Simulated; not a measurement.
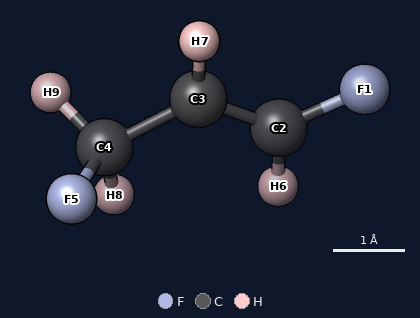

The input geometry (ball-and-stick view, seen at a tilt; atoms are numbered from 1 in the order of the input). Bond lengths as drawn: C–C 1.35 to 1.53 Å, C–F 1.35 to 1.40 Å and C–H 1.10 to 1.12 Å.

# C3H4F2: molecular dynamics (part 1 of 3)

The run: molecular dynamics of C3H4F2. Method and program: RKS LDA/STO-3G.

It belongs to a series of runs on one base structure; here: dynamics from the start. Figures and captions count atoms from 1; the log counts them from 0 in places.

### What the program printed
```
Engine: dft, aarch64-unknown-linux-gnu
Functional definition: SPW92
  exchange = slater_x
  correlation = pw_c
these checks for a lower state are left out or cut short: stability, starts, cluster_reference, orbital_swaps, neighbouring_geometries, increment
446 factors; integrals over basis functions are off by at most 1.1e-5 eV
mean field evaluation 1: about -8424.9107 eV, gradient 1.7e1 eV
mean field evaluation 2: about -8421.1849 eV, gradient 3.7e1 eV
mean field evaluation 4: about -8425.7535 eV, gradient 1.5e0 eV
mean field evaluation 8: about -8425.6234 eV, gradient 5.1e-2 eV
mean field evaluation 16: about -8425.6234 eV, gradient 3.2e-6 eV
mean field -8425.62340596 eV, -309.6359490764 hartree, gradient 3.2e-6 eV, S^2 0.000000; 0 other end points of the search recorded, 0 dependent functions left out
the calculation of the forces begins
reference -8425.62342242 eV, -309.6359496813 hartree; 20, 20 occupied and 9, 9 virtual orbitals, 446 factors
md step     0: t =     0.00 fs  T =   300.0 K  F+E_penalty+E_count = -8425.62340596 eV  E_kin = 0.271446 eV  conserved = -8425.35195996 eV  (14 SCF iters)
these checks for a lower state are left out or cut short: stability, starts, cluster_reference, orbital_swaps, neighbouring_geometries, increment
446 factors; integrals over basis functions are off by at most 1.1e-5 eV
mean field -8425.62128529 eV, -309.6358711432 hartree, gradient 2.3e-6 eV, S^2 0.000000; 0 other end points of the search recorded, 0 dependent functions left out
the calculation of the forces begins
reference -8425.62130176 eV, -309.6358717485 hartree; 20, 20 occupied and 9, 9 virtual orbitals, 446 factors
md step     1: t =     0.50 fs  T =   297.7 K  F+E_penalty+E_count = -8425.62128529 eV  E_kin = 0.269337 eV  conserved = -8425.35194865 eV  (21 SCF iters)
[... from here on the SCF iterations and repeated set-up lines of each step are left out, up to the last step ...]
md step     2: t =     1.00 fs  T =   290.9 K  F+E_penalty+E_count = -8425.61509101 eV  E_kin = 0.263180 eV  conserved = -8425.35191146 eV  (21 SCF iters)
md step     3: t =     1.50 fs  T =   280.2 K  F+E_penalty+E_count = -8425.60542056 eV  E_kin = 0.253568 eV  conserved = -8425.35185295 eV  (21 SCF iters)
md step     4: t =     2.00 fs  T =   266.8 K  F+E_penalty+E_count = -8425.59320766 eV  E_kin = 0.241429 eV  conserved = -8425.35178084 eV  (20 SCF iters)
md step     5: t =     2.50 fs  T =   251.9 K  F+E_penalty+E_count = -8425.57959792 eV  E_kin = 0.227897 eV  conserved = -8425.35170532 eV  (20 SCF iters)
md step     6: t =     3.00 fs  T =   236.7 K  F+E_penalty+E_count = -8425.56578885 eV  E_kin = 0.214160 eV  conserved = -8425.35163727 eV  (14 SCF iters)
md step     7: t =     3.50 fs  T =   222.5 K  F+E_penalty+E_count = -8425.55286097 eV  E_kin = 0.201290 eV  conserved = -8425.35158571 eV  (14 SCF iters)
md step     8: t =     4.00 fs  T =   210.1 K  F+E_penalty+E_count = -8425.54163260 eV  E_kin = 0.190099 eV  conserved = -8425.35155691 eV  (13 SCF iters)
md step     9: t =     4.50 fs  T =   200.1 K  F+E_penalty+E_count = -8425.53256293 eV  E_kin = 0.181044 eV  conserved = -8425.35155244 eV  (13 SCF iters)
md step    10: t =     5.00 fs  T =   192.5 K  F+E_penalty+E_count = -8425.52572448 eV  E_kin = 0.174201 eV  conserved = -8425.35157022 eV  (14 SCF iters)
md step    11: t =     5.50 fs  T =   187.1 K  F+E_penalty+E_count = -8425.52084235 eV  E_kin = 0.169302 eV  conserved = -8425.35160331 eV  (14 SCF iters)
md step    12: t =     6.00 fs  T =   183.3 K  F+E_penalty+E_count = -8425.51739488 eV  E_kin = 0.165833 eV  conserved = -8425.35164345 eV  (14 SCF iters)
md step    13: t =     6.50 fs  T =   180.3 K  F+E_penalty+E_count = -8425.51474489 eV  E_kin = 0.163166 eV  conserved = -8425.35168184 eV  (14 SCF iters)
md step    14: t =     7.00 fs  T =   177.6 K  F+E_penalty+E_count = -8425.51227727 eV  E_kin = 0.160693 eV  conserved = -8425.35171128 eV  (14 SCF iters)
md step    15: t =     7.50 fs  T =   174.6 K  F+E_penalty+E_count = -8425.50951511 eV  E_kin = 0.157942 eV  conserved = -8425.35172694 eV  (14 SCF iters)
md step    16: t =     8.00 fs  T =   170.9 K  F+E_penalty+E_count = -8425.50619776 eV  E_kin = 0.154655 eV  conserved = -8425.35172688 eV  (14 SCF iters)
md step    17: t =     8.50 fs  T =   166.7 K  F+E_penalty+E_count = -8425.50231207 eV  E_kin = 0.150817 eV  conserved = -8425.35171183 eV  (14 SCF iters)
md step    18: t =     9.00 fs  T =   162.1 K  F+E_penalty+E_count = -8425.49808010 eV  E_kin = 0.146646 eV  conserved = -8425.35168564 eV  (14 SCF iters)
md step    19: t =     9.50 fs  T =   157.5 K  F+E_penalty+E_count = -8425.49390742 eV  E_kin = 0.142544 eV  conserved = -8425.35165276 eV  (14 SCF iters)
md step    20: t =    10.00 fs  T =   153.6 K  F+E_penalty+E_count = -8425.49030954 eV  E_kin = 0.139019 eV  conserved = -8425.35161864 eV  (14 SCF iters)
md step    21: t =    10.50 fs  T =   151.0 K  F+E_penalty+E_count = -8425.48782480 eV  E_kin = 0.136607 eV  conserved = -8425.35158873 eV  (14 SCF iters)
md step    22: t =    11.00 fs  T =   150.1 K  F+E_penalty+E_count = -8425.48692733 eV  E_kin = 0.135775 eV  conserved = -8425.35156780 eV  (14 SCF iters)
md step    23: t =    11.50 fs  T =   151.3 K  F+E_penalty+E_count = -8425.48795010 eV  E_kin = 0.136855 eV  conserved = -8425.35155949 eV  (14 SCF iters)
md step    24: t =    12.00 fs  T =   154.7 K  F+E_penalty+E_count = -8425.49102610 eV  E_kin = 0.139977 eV  conserved = -8425.35156576 eV  (14 SCF iters)
md step    25: t =    12.50 fs  T =   160.3 K  F+E_penalty+E_count = -8425.49605505 eV  E_kin = 0.145043 eV  conserved = -8425.35158715 eV  (13 SCF iters)
md step    26: t =    13.00 fs  T =   167.7 K  F+E_penalty+E_count = -8425.50269784 eV  E_kin = 0.151714 eV  conserved = -8425.35162184 eV  (13 SCF iters)
md step    27: t =    13.50 fs  T =   176.2 K  F+E_penalty+E_count = -8425.51040374 eV  E_kin = 0.159446 eV  conserved = -8425.35166649 eV  (14 SCF iters)
md step    28: t =    14.00 fs  T =   185.2 K  F+E_penalty+E_count = -8425.51846587 eV  E_kin = 0.167535 eV  conserved = -8425.35171594 eV  (14 SCF iters)
md step    29: t =    14.50 fs  T =   193.6 K  F+E_penalty+E_count = -8425.52610302 eV  E_kin = 0.175208 eV  conserved = -8425.35176405 eV  (14 SCF iters)
md step    30: t =    15.00 fs  T =   200.8 K  F+E_penalty+E_count = -8425.53255781 eV  E_kin = 0.181713 eV  conserved = -8425.35180432 eV  (14 SCF iters)
md step    31: t =    15.50 fs  T =   206.0 K  F+E_penalty+E_count = -8425.53719998 eV  E_kin = 0.186426 eV  conserved = -8425.35183070 eV  (14 SCF iters)
md step    32: t =    16.00 fs  T =   208.8 K  F+E_penalty+E_count = -8425.53962094 eV  E_kin = 0.188940 eV  conserved = -8425.35183873 eV  (14 SCF iters)
md step    33: t =    16.50 fs  T =   209.0 K  F+E_penalty+E_count = -8425.53970350 eV  E_kin = 0.189140 eV  conserved = -8425.35182642 eV  (14 SCF iters)
md step    34: t =    17.00 fs  T =   206.9 K  F+E_penalty+E_count = -8425.53765304 eV  E_kin = 0.187229 eV  conserved = -8425.35179453 eV  (14 SCF iters)
md step    35: t =    17.50 fs  T =   203.0 K  F+E_penalty+E_count = -8425.53398109 eV  E_kin = 0.183712 eV  conserved = -8425.35174754 eV  (13 SCF iters)
md step    36: t =    18.00 fs  T =   198.2 K  F+E_penalty+E_count = -8425.52943617 eV  E_kin = 0.179332 eV  conserved = -8425.35169247 eV  (13 SCF iters)
md step    37: t =    18.50 fs  T =   193.4 K  F+E_penalty+E_count = -8425.52489089 eV  E_kin = 0.174950 eV  conserved = -8425.35163837 eV  (13 SCF iters)
md step    38: t =    19.00 fs  T =   189.4 K  F+E_penalty+E_count = -8425.52119988 eV  E_kin = 0.171413 eV  conserved = -8425.35159454 eV  (13 SCF iters)
md step    39: t =    19.50 fs  T =   187.2 K  F+E_penalty+E_count = -8425.51905437 eV  E_kin = 0.169406 eV  conserved = -8425.35156842 eV  (13 SCF iters)
md step    40: t =    20.00 fs  T =   187.1 K  F+E_penalty+E_count = -8425.51886305 eV  E_kin = 0.169332 eV  conserved = -8425.35156496 eV  (13 SCF iters)
md step    41: t =    20.50 fs  T =   189.3 K  F+E_penalty+E_count = -8425.52068072 eV  E_kin = 0.171248 eV  conserved = -8425.35158433 eV  (13 SCF iters)
md step    42: t =    21.00 fs  T =   193.2 K  F+E_penalty+E_count = -8425.52420405 eV  E_kin = 0.174856 eV  conserved = -8425.35162258 eV  (13 SCF iters)
md step    43: t =    21.50 fs  T =   198.5 K  F+E_penalty+E_count = -8425.52883186 eV  E_kin = 0.179563 eV  conserved = -8425.35167256 eV  (13 SCF iters)
md step    44: t =    22.00 fs  T =   204.0 K  F+E_penalty+E_count = -8425.53377613 eV  E_kin = 0.184590 eV  conserved = -8425.35172550 eV  (14 SCF iters)
md step    45: t =    22.50 fs  T =   209.0 K  F+E_penalty+E_count = -8425.53819907 eV  E_kin = 0.189108 eV  conserved = -8425.35177303 eV  (14 SCF iters)
md step    46: t =    23.00 fs  T =   212.6 K  F+E_penalty+E_count = -8425.54134690 eV  E_kin = 0.192369 eV  conserved = -8425.35180801 eV  (14 SCF iters)
md step    47: t =    23.50 fs  T =   214.2 K  F+E_penalty+E_count = -8425.54265841 eV  E_kin = 0.193815 eV  conserved = -8425.35182657 eV  (14 SCF iters)
md step    48: t =    24.00 fs  T =   213.5 K  F+E_penalty+E_count = -8425.54182961 eV  E_kin = 0.193141 eV  conserved = -8425.35182769 eV  (14 SCF iters)
md step    49: t =    24.50 fs  T =   210.3 K  F+E_penalty+E_count = -8425.53883225 eV  E_kin = 0.190316 eV  conserved = -8425.35181304 eV  (14 SCF iters)
md step    50: t =    25.00 fs  T =   205.1 K  F+E_penalty+E_count = -8425.53388988 eV  E_kin = 0.185557 eV  conserved = -8425.35178618 eV  (13 SCF iters)
md step    51: t =    25.50 fs  T =   198.1 K  F+E_penalty+E_count = -8425.52742284 eV  E_kin = 0.179280 eV  conserved = -8425.35175175 eV  (13 SCF iters)
md step    52: t =    26.00 fs  T =   190.1 K  F+E_penalty+E_count = -8425.51997501 eV  E_kin = 0.172022 eV  conserved = -8425.35171447 eV  (14 SCF iters)
md step    53: t =    26.50 fs  T =   181.7 K  F+E_penalty+E_count = -8425.51213623 eV  E_kin = 0.164367 eV  conserved = -8425.35167926 eV  (14 SCF iters)
md step    54: t =    27.00 fs  T =   173.4 K  F+E_penalty+E_count = -8425.50446779 eV  E_kin = 0.156874 eV  conserved = -8425.35164973 eV  (14 SCF iters)
md step    55: t =    27.50 fs  T =   165.8 K  F+E_penalty+E_count = -8425.49744184 eV  E_kin = 0.150012 eV  conserved = -8425.35162861 eV  (14 SCF iters)
md step    56: t =    28.00 fs  T =   159.3 K  F+E_penalty+E_count = -8425.49139618 eV  E_kin = 0.144117 eV  conserved = -8425.35161751 eV  (14 SCF iters)
md step    57: t =    28.50 fs  T =   154.0 K  F+E_penalty+E_count = -8425.48650825 eV  E_kin = 0.139367 eV  conserved = -8425.35161685 eV  (14 SCF iters)
md step    58: t =    29.00 fs  T =   150.1 K  F+E_penalty+E_count = -8425.48278864 eV  E_kin = 0.135776 eV  conserved = -8425.35162570 eV  (13 SCF iters)
md step    59: t =    29.50 fs  T =   147.2 K  F+E_penalty+E_count = -8425.48009510 eV  E_kin = 0.133204 eV  conserved = -8425.35164209 eV  (13 SCF iters)
md step    60: t =    30.00 fs  T =   145.2 K  F+E_penalty+E_count = -8425.47816495 eV  E_kin = 0.131391 eV  conserved = -8425.35166305 eV  (14 SCF iters)
md step    61: t =    30.50 fs  T =   143.7 K  F+E_penalty+E_count = -8425.47666367 eV  E_kin = 0.130008 eV  conserved = -8425.35168504 eV  (14 SCF iters)
md step    62: t =    31.00 fs  T =   142.3 K  F+E_penalty+E_count = -8425.47524421 eV  E_kin = 0.128712 eV  conserved = -8425.35170370 eV  (14 SCF iters)
md step    63: t =    31.50 fs  T =   140.6 K  F+E_penalty+E_count = -8425.47361248 eV  E_kin = 0.127213 eV  conserved = -8425.35171537 eV  (14 SCF iters)
md step    64: t =    32.00 fs  T =   138.5 K  F+E_penalty+E_count = -8425.47158769 eV  E_kin = 0.125332 eV  conserved = -8425.35171701 eV  (14 SCF iters)
md step    65: t =    32.50 fs  T =   136.0 K  F+E_penalty+E_count = -8425.46915053 eV  E_kin = 0.123051 eV  conserved = -8425.35170724 eV  (14 SCF iters)
md step    66: t =    33.00 fs  T =   133.2 K  F+E_penalty+E_count = -8425.46646759 eV  E_kin = 0.120537 eV  conserved = -8425.35168563 eV  (14 SCF iters)
md step    67: t =    33.50 fs  T =   130.6 K  F+E_penalty+E_count = -8425.46388893 eV  E_kin = 0.118137 eV  conserved = -8425.35165480 eV  (14 SCF iters)
md step    68: t =    34.00 fs  T =   128.6 K  F+E_penalty+E_count = -8425.46190911 eV  E_kin = 0.116340 eV  conserved = -8425.35161911 eV  (14 SCF iters)
md step    69: t =    34.50 fs  T =   127.9 K  F+E_penalty+E_count = -8425.46109735 eV  E_kin = 0.115713 eV  conserved = -8425.35158451 eV  (14 SCF iters)
md step    70: t =    35.00 fs  T =   129.1 K  F+E_penalty+E_count = -8425.46200308 eV  E_kin = 0.116799 eV  conserved = -8425.35155769 eV  (14 SCF iters)
md step    71: t =    35.50 fs  T =   132.6 K  F+E_penalty+E_count = -8425.46505123 eV  E_kin = 0.120020 eV  conserved = -8425.35154466 eV  (14 SCF iters)
md step    72: t =    36.00 fs  T =   138.8 K  F+E_penalty+E_count = -8425.47044695 eV  E_kin = 0.125580 eV  conserved = -8425.35154975 eV  (14 SCF iters)
md step    73: t =    36.50 fs  T =   147.4 K  F+E_penalty+E_count = -8425.47810874 eV  E_kin = 0.133399 eV  conserved = -8425.35157437 eV  (14 SCF iters)
md step    74: t =    37.00 fs  T =   158.1 K  F+E_penalty+E_count = -8425.48764672 eV  E_kin = 0.143092 eV  conserved = -8425.35161657 eV  (14 SCF iters)
md step    75: t =    37.50 fs  T =   170.2 K  F+E_penalty+E_count = -8425.49839354 eV  E_kin = 0.154000 eV  conserved = -8425.35167123 eV  (13 SCF iters)
md step    76: t =    38.00 fs  T =   182.7 K  F+E_penalty+E_count = -8425.50948451 eV  E_kin = 0.165266 eV  conserved = -8425.35173097 eV  (14 SCF iters)
md step    77: t =    38.50 fs  T =   194.5 K  F+E_penalty+E_count = -8425.51997304 eV  E_kin = 0.175953 eV  conserved = -8425.35178756 eV  (14 SCF iters)
md step    78: t =    39.00 fs  T =   204.6 K  F+E_penalty+E_count = -8425.52895972 eV  E_kin = 0.185167 eV  conserved = -8425.35183332 eV  (21 SCF iters)
md step    79: t =    39.50 fs  T =   212.4 K  F+E_penalty+E_count = -8425.53571203 eV  E_kin = 0.192178 eV  conserved = -8425.35186273 eV  (21 SCF iters)
md step    80: t =    40.00 fs  T =   217.2 K  F+E_penalty+E_count = -8425.53975339 eV  E_kin = 0.196509 eV  conserved = -8425.35187286 eV  (21 SCF iters)
md step    81: t =    40.50 fs  T =   218.8 K  F+E_penalty+E_count = -8425.54090997 eV  E_kin = 0.197981 eV  conserved = -8425.35186384 eV  (21 SCF iters)
md step    82: t =    41.00 fs  T =   217.4 K  F+E_penalty+E_count = -8425.53931041 eV  E_kin = 0.196717 eV  conserved = -8425.35183835 eV  (21 SCF iters)
md step    83: t =    41.50 fs  T =   213.4 K  F+E_penalty+E_count = -8425.53534372 eV  E_kin = 0.193096 eV  conserved = -8425.35180087 eV  (21 SCF iters)
md step    84: t =    42.00 fs  T =   207.4 K  F+E_penalty+E_count = -8425.52958737 eV  E_kin = 0.187687 eV  conserved = -8425.35175758 eV  (14 SCF iters)
md step    85: t =    42.50 fs  T =   200.2 K  F+E_penalty+E_count = -8425.52271642 eV  E_kin = 0.181157 eV  conserved = -8425.35171382 eV  (14 SCF iters)
md step    86: t =    43.00 fs  T =   192.5 K  F+E_penalty+E_count = -8425.51541426 eV  E_kin = 0.174184 eV  conserved = -8425.35167500 eV  (14 SCF iters)
md step    87: t =    43.50 fs  T =   185.0 K  F+E_penalty+E_count = -8425.50829102 eV  E_kin = 0.167372 eV  conserved = -8425.35164470 eV  (13 SCF iters)
md step    88: t =    44.00 fs  T =   178.2 K  F+E_penalty+E_count = -8425.50182374 eV  E_kin = 0.161198 eV  conserved = -8425.35162515 eV  (13 SCF iters)
md step    89: t =    44.50 fs  T =   172.4 K  F+E_penalty+E_count = -8425.49631972 eV  E_kin = 0.155970 eV  conserved = -8425.35161704 eV  (13 SCF iters)
md step    90: t =    45.00 fs  T =   167.8 K  F+E_penalty+E_count = -8425.49190486 eV  E_kin = 0.151815 eV  conserved = -8425.35161963 eV  (13 SCF iters)
md step    91: t =    45.50 fs  T =   164.3 K  F+E_penalty+E_count = -8425.48853415 eV  E_kin = 0.148693 eV  conserved = -8425.35163115 eV  (14 SCF iters)
md step    92: t =    46.00 fs  T =   161.8 K  F+E_penalty+E_count = -8425.48601982 eV  E_kin = 0.146419 eV  conserved = -8425.35164913 eV  (14 SCF iters)
md step    93: t =    46.50 fs  T =   159.9 K  F+E_penalty+E_count = -8425.48407161 eV  E_kin = 0.144708 eV  conserved = -8425.35167051 eV  (14 SCF iters)
md step    94: t =    47.00 fs  T =   158.3 K  F+E_penalty+E_count = -8425.48234496 eV  E_kin = 0.143219 eV  conserved = -8425.35169220 eV  (14 SCF iters)
md step    95: t =    47.50 fs  T =   156.5 K  F+E_penalty+E_count = -8425.48049172 eV  E_kin = 0.141606 eV  conserved = -8425.35171128 eV  (14 SCF iters)
md step    96: t =    48.00 fs  T =   154.3 K  F+E_penalty+E_count = -8425.47820939 eV  E_kin = 0.139569 eV  conserved = -8425.35172499 eV  (14 SCF iters)
md step    97: t =    48.50 fs  T =   151.3 K  F+E_penalty+E_count = -8425.47528506 eV  E_kin = 0.136898 eV  conserved = -8425.35173060 eV  (14 SCF iters)
md step    98: t =    49.00 fs  T =   147.5 K  F+E_penalty+E_count = -8425.47163156 eV  E_kin = 0.133504 eV  conserved = -8425.35172719 eV  (14 SCF iters)
md step    99: t =    49.50 fs  T =   143.1 K  F+E_penalty+E_count = -8425.46730652 eV  E_kin = 0.129445 eV  conserved = -8425.35171446 eV  (14 SCF iters)
md step   100: t =    50.00 fs  T =   138.1 K  F+E_penalty+E_count = -8425.46251530 eV  E_kin = 0.124922 eV  conserved = -8425.35169360 eV  (14 SCF iters)
md step   101: t =    50.50 fs  T =   132.9 K  F+E_penalty+E_count = -8425.45759189 eV  E_kin = 0.120267 eV  conserved = -8425.35166706 eV  (14 SCF iters)
md step   102: t =    51.00 fs  T =   128.1 K  F+E_penalty+E_count = -8425.45295908 eV  E_kin = 0.115899 eV  conserved = -8425.35163844 eV  (14 SCF iters)
md step   103: t =    51.50 fs  T =   124.1 K  F+E_penalty+E_count = -8425.44907087 eV  E_kin = 0.112269 eV  conserved = -8425.35161180 eV  (14 SCF iters)
md step   104: t =    52.00 fs  T =   121.3 K  F+E_penalty+E_count = -8425.44634553 eV  E_kin = 0.109793 eV  conserved = -8425.35159166 eV  (14 SCF iters)
md step   105: t =    52.50 fs  T =   120.2 K  F+E_penalty+E_count = -8425.44509815 eV  E_kin = 0.108784 eV  conserved = -8425.35158144 eV  (14 SCF iters)
md step   106: t =    53.00 fs  T =   120.9 K  F+E_penalty+E_count = -8425.44548679 eV  E_kin = 0.109403 eV  conserved = -8425.35158297 eV  (14 SCF iters)
md step   107: t =    53.50 fs  T =   123.4 K  F+E_penalty+E_count = -8425.44748283 eV  E_kin = 0.111623 eV  conserved = -8425.35159615 eV  (13 SCF iters)
md step   108: t =    54.00 fs  T =   127.4 K  F+E_penalty+E_count = -8425.45087198 eV  E_kin = 0.115237 eV  conserved = -8425.35161888 eV  (14 SCF iters)
md step   109: t =    54.50 fs  T =   132.5 K  F+E_penalty+E_count = -8425.45528717 eV  E_kin = 0.119883 eV  conserved = -8425.35164745 eV  (14 SCF iters)
md step   110: t =    55.00 fs  T =   138.3 K  F+E_penalty+E_count = -8425.46026652 eV  E_kin = 0.125106 eV  conserved = -8425.35167727 eV  (14 SCF iters)
md step   111: t =    55.50 fs  T =   144.1 K  F+E_penalty+E_count = -8425.46532499 eV  E_kin = 0.130427 eV  conserved = -8425.35170409 eV  (14 SCF iters)
md step   112: t =    56.00 fs  T =   149.7 K  F+E_penalty+E_count = -8425.47002394 eV  E_kin = 0.135410 eV  conserved = -8425.35172416 eV  (14 SCF iters)
md step   113: t =    56.50 fs  T =   154.4 K  F+E_penalty+E_count = -8425.47402783 eV  E_kin = 0.139721 eV  conserved = -8425.35173522 eV  (14 SCF iters)
md step   114: t =    57.00 fs  T =   158.2 K  F+E_penalty+E_count = -8425.47713857 eV  E_kin = 0.143160 eV  conserved = -8425.35173722 eV  (14 SCF iters)
md step   115: t =    57.50 fs  T =   161.0 K  F+E_penalty+E_count = -8425.47930325 eV  E_kin = 0.145672 eV  conserved = -8425.35173100 eV  (14 SCF iters)
md step   116: t =    58.00 fs  T =   162.8 K  F+E_penalty+E_count = -8425.48060143 eV  E_kin = 0.147332 eV  conserved = -8425.35171853 eV  (14 SCF iters)
md step   117: t =    58.50 fs  T =   163.9 K  F+E_penalty+E_count = -8425.48121573 eV  E_kin = 0.148319 eV  conserved = -8425.35170213 eV  (14 SCF iters)
md step   118: t =    59.00 fs  T =   164.5 K  F+E_penalty+E_count = -8425.48139456 eV  E_kin = 0.148877 eV  conserved = -8425.35168410 eV  (15 SCF iters)
md step   119: t =    59.50 fs  T =   165.0 K  F+E_penalty+E_count = -8425.48141411 eV  E_kin = 0.149279 eV  conserved = -8425.35166700 eV  (15 SCF iters)
md step   120: t =    60.00 fs  T =   165.5 K  F+E_penalty+E_count = -8425.48154202 eV  E_kin = 0.149792 eV  conserved = -8425.35165243 eV  (15 SCF iters)
```

Time and hardware: the LDA/STO-3G dynamics run behind this (9 atoms in its input) took 8.4 min of wall time on one thread of Arm Neoverse N1, with a peak memory of 0.077 GiB. The command was `dft run input.yaml --threads 1 --pin off --max-ram 2048MiB --backend cpu --events-out ev --progress --plain --runs-dir out`. The host was shared with other jobs. The program was a development build.
